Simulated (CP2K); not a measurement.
**As4 (arsenic tetramer): PBE/TZV2P-MOLOPT-PBE-GTH (core potential)**

Aim: the vertical ionisation energy of As4 (arsenic tetramer) at PBE/TZV2P-MOLOPT-PBE-GTH (core potential), from 2 runs. 

The calculation is run with CP2K 2026.2.

3 further runs of the same task are left out: 2 that didn't finish, 1 set aside as unsound or not needed.

**1. The molecule**

As4: 4 atoms, total charge 0, spin state singlet. SMILES: `[As]12[As]3[As]1[As]23`. The shape is that of a PBE0-D4/def2-TZVP optimisation.

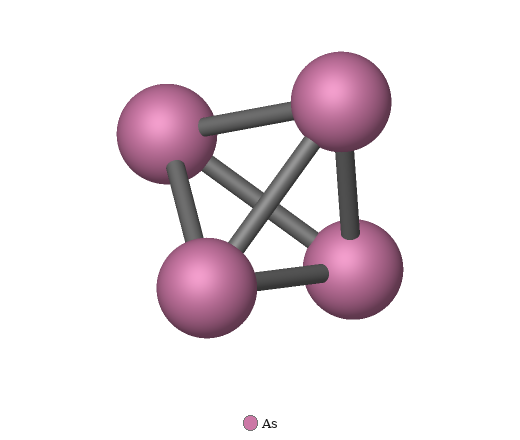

Viewed from a chosen angle; arsenic pink.

**2. The energy at PBE/TZV2P-MOLOPT-PBE-GTH (core potential)**

qs.inp reads:

```
&GLOBAL
 PROJECT_NAME qs
 RUN_TYPE ENERGY
 PRINT_LEVEL MEDIUM
&END GLOBAL

&FORCE_EVAL
 METHOD QS
 &DFT
  BASIS_SET_FILE_NAME BASIS_MOLOPT_UZH
  POTENTIAL_FILE_NAME POTENTIAL_UZH
  CHARGE 0
  MULTIPLICITY 1
  &QS
   METHOD GPW
   EPS_DEFAULT 1.0E-10
  &END QS
  &MGRID
   CUTOFF 400
   REL_CUTOFF 50
   NGRIDS 4
  &END MGRID
  &POISSON
   PERIODIC NONE
   POISSON_SOLVER MULTIPOLE
  &END POISSON
  &SCF
   SCF_GUESS ATOMIC
   EPS_SCF 1.0E-06
   MAX_SCF 80
   ADDED_MOS 3
   &DIAGONALIZATION
    ALGORITHM STANDARD
   &END DIAGONALIZATION
   &MIXING
    METHOD BROYDEN_MIXING
    ALPHA 0.3
    NBUFFER 8
   &END MIXING
  &END SCF
  &XC
   &XC_FUNCTIONAL PBE
   &END XC_FUNCTIONAL
  &END XC
  &PRINT
   &MOMENTS
    PERIODIC F
    REFERENCE COM
    MAX_MOMENT 1
   &END MOMENTS
   &MO ON
    ENERGIES T
    OCCUPATION_NUMBERS T
    NDIGITS 6
    &EACH
     QS_SCF 0
    &END EACH
    ADD_LAST NUMERIC
   &END MO
   &HIRSHFELD OFF
   &END HIRSHFELD
  &END PRINT
 &END DFT
 &SUBSYS
  &CELL
   ABC [angstrom] 9.3 9.3 9
   PERIODIC NONE
  &END CELL
  &COORD
   As     5.139860     3.490585     5.490735
   As     4.486650     5.809415     5.219425
   As     3.488400     4.097515     3.822925
   As     5.811600     4.715265     3.509265
  &END COORD
  &KIND As
   BASIS_SET TZV2P-MOLOPT-PBE-GTH-q5
   POTENTIAL GTH-PBE-q5
  &END KIND
 &END SUBSYS
&END FORCE_EVAL
```

Run with:

```bash
$ OMP_NUM_THREADS=1 cp2k.psmp qs.inp > qs.out
```

Output:

```text
CP2K| version string:                                       CP2K version 2026.2
[...]
 GLOBAL| Method name                                                        CP2K
[...]
 GLOBAL| Run type                                                         ENERGY
[...]
 DFT| Spin restricted Kohn-Sham (RKS) calculation                            RKS
 DFT| Multiplicity                                                             1
[...]
 DFT| Charge                                                                   0
[...]
 FUNCTIONAL| PBE:
 QS| Method:                                                                 GPW
[...]
 QS| Density cutoff [a.u.]:                                                200.0
[...]
 QS| Relative density cutoff [a.u.]:                                        25.0
[...]
                             - Atoms:                                          4
[...]
                             - Spherical basis functions:                    116
[...]
 Number of electrons:                                                         20
[...]
     1 NoMix/Diag. 0.30E+00    2.1     0.77567888       -25.2528690014 -2.53E+01
[...]
    15 Broy./Diag. 0.30E+00    2.4     0.00000057       -25.2217753458  3.36E-06
  *** SCF run converged in    15 steps ***
[...]
  Overlap energy of the core charge distribution:               0.00000001599033
  Self energy of the core charge distribution:                -54.18864514879797
  Core Hamiltonian energy:                                     12.12466501955283
  Hartree energy:                                              23.07085771535072
  Exchange-correlation energy:                                 -6.22865294785891
  Total energy:                                               -25.22177534576301
[...]
                     Mulliken Population Analysis
 #  Atom  Element  Kind  Atomic population                           Net charge
       1     As       1          5.000332                             -0.000332
       2     As       1          4.999657                              0.000343
       3     As       1          4.999897                              0.000103
       4     As       1          5.000114                             -0.000114
 # Total charge                             20.000000                 -0.000000
[...]
  Dipole moment [Debye]
    X= -0.3854981E-02 Y=  0.5600852E-02 Z= -0.2540428E-03  Total=      0.0068040
 ENERGY| Total FORCE_EVAL ( QS ) energy [hartree]            -25.221775345763010
[...]
```

Wall time 38 s (1 thread of Intel Xeon at 2.70GHz, shared host); peak memory 1.3 GiB.

**3. The doublet cation**

molecule.xyz reads:

```xyz
4

As     0.408230    -1.037610     0.980150
As    -0.244980     1.281220     0.708840
As    -1.243230    -0.430680    -0.687660
As     1.079970     0.187070    -1.001320
```

job.inp reads:

```
&GLOBAL
   PROJECT job
   RUN_TYPE ENERGY
   PRINT_LEVEL MEDIUM
&END GLOBAL

&FORCE_EVAL
   METHOD Quickstep
   &DFT
      BASIS_SET_FILE_NAME BASIS_MOLOPT_UZH
      POTENTIAL_FILE_NAME POTENTIAL_UZH
      CHARGE 1
      MULTIPLICITY 2
      UKS T
      &QS
         METHOD GPW
         EPS_DEFAULT 1.0E-10
      &END QS
      &MGRID
         CUTOFF 400
         REL_CUTOFF 50
         NGRIDS 4
      &END MGRID
      &POISSON
         PERIODIC NONE
         POISSON_SOLVER MULTIPOLE
      &END POISSON
      &SCF
         SCF_GUESS ATOMIC
         EPS_SCF 1.0E-05
         MAX_SCF 40
         &OT
            MINIMIZER DIIS
            PRECONDITIONER FULL_ALL
         &END OT
         &OUTER_SCF
            EPS_SCF 1.0E-05
            MAX_SCF 2
         &END OUTER_SCF
      &END SCF
      &XC
         &XC_FUNCTIONAL PBE
         &END XC_FUNCTIONAL
      &END XC
      &PRINT
         &MOMENTS
            PERIODIC F
            REFERENCE COM
            MAX_MOMENT 1
         &END MOMENTS
         &MO_CUBES
            NLUMO 2
            NHOMO -1
            WRITE_CUBE F
         &END MO_CUBES
         &HIRSHFELD OFF
         &END HIRSHFELD
      &END PRINT
   &END DFT
   &SUBSYS
      &CELL
         ABC 9.3 9.3 9
         PERIODIC NONE
      &END CELL
      &TOPOLOGY
         COORD_FILE_NAME molecule.xyz
         COORD_FILE_FORMAT XYZ
         &CENTER_COORDINATES
         &END CENTER_COORDINATES
      &END TOPOLOGY
      &KIND As
         BASIS_SET TZV2P-MOLOPT-PBE-GTH-q5
         POTENTIAL GTH-PBE-q5
      &END KIND
   &END SUBSYS
&END FORCE_EVAL
```

Run with:

```bash
$ OMP_NUM_THREADS=1 cp2k.psmp job.inp > job.out
```

Output:

```text
CP2K| version string:                                       CP2K version 2026.2
[...]
 GLOBAL| Method name                                                        CP2K
[...]
 GLOBAL| Run type                                                         ENERGY
[...]
 DFT| Spin unrestricted (spin-polarized) Kohn-Sham calculation               UKS
 DFT| Multiplicity                                                             2
[...]
 DFT| Charge                                                                   1
[...]
 FUNCTIONAL| PBE:
 QS| Method:                                                                 GPW
[...]
 QS| Density cutoff [a.u.]:                                                200.0
[...]
 QS| Relative density cutoff [a.u.]:                                        25.0
[...]
                             - Atoms:                                          4
[...]
                             - Spherical basis functions:                    116
[...]
 Number of electrons:                                                         10
[...]
     1 OT DIIS     0.15E+00    3.5     0.06168076       -23.7182970091 -2.37E+01
[...]
    13 OT DIIS     0.15E+00    3.7     0.00000800       -24.9091590850 -5.28E-07
  *** SCF run converged in    13 steps ***
[...]
  Overlap energy of the core charge distribution:               0.00000001599033
  Self energy of the core charge distribution:                -54.18864514879797
  Core Hamiltonian energy:                                     11.95671734510009
  Hartree energy:                                              23.28887627282737
  Exchange-correlation energy:                                 -5.96610757014055
  Total energy:                                               -24.90915908502074
[...]
                     Mulliken Population Analysis
 #  Atom  Element  Kind  Atomic population (alpha,beta) Net charge  Spin moment
       1     As       1         2.500237     2.250292     0.249471     0.249945
       2     As       1         2.499743     2.248928     0.251330     0.250815
       3     As       1         2.499981     2.250125     0.249894     0.249856
       4     As       1         2.500039     2.250656     0.249305     0.249383
 # Total charge and spin       10.000000     9.000000     1.000000     1.000000
[...]
  Dipole moment [Debye]
    X=  0.2846523E-03 Y=  0.5703680E-02 Z=  0.3493170E-02  Total=      0.0066944
[...]
 WARNING : did not converge in ot_eigensolver
 number of iterations          299  exceeded maximum
 current gradient / target gradient   3.8986013159548967E-005  /    1.0000000000000001E-005
[...]
 HOMO - LUMO gap [eV] :    0.091289
 ENERGY| Total FORCE_EVAL ( QS ) energy [hartree]            -24.909159085020740
[...]
```

Wall time 3.4 min (1 thread of Intel Xeon at 2.70GHz, shared host); peak memory 0.96 GiB.

**4. Summary of results**

Level: PBE/TZV2P-MOLOPT-PBE-GTH (core potential).

```
                                          quantity         value
                         singlet As4: total energy  -25.22178 Eh
                        singlet As4: dipole moment        0.01 D
                          singlet As4: HOMO energy      -5.77 eV
                          singlet As4: LUMO energy      -1.49 eV
                        singlet As4: HOMO–LUMO gap       4.28 eV
                      doublet cation: total energy  -24.90916 Eh
doublet cation: HOMO energy (highest over α and β)     -11.34 eV
 doublet cation: LUMO energy (lowest over α and β)     -11.24 eV
                              doublet cation: ⟨S²⟩         0.754
vertical ionisation energy (to the doublet cation)      8.507 eV
```

In words: Removing an electron at fixed nuclei costs 8.51 eV (196 kcal/mol). The negative HOMO energy of the first species, 5.77 eV, lies 2.74 eV below that difference.
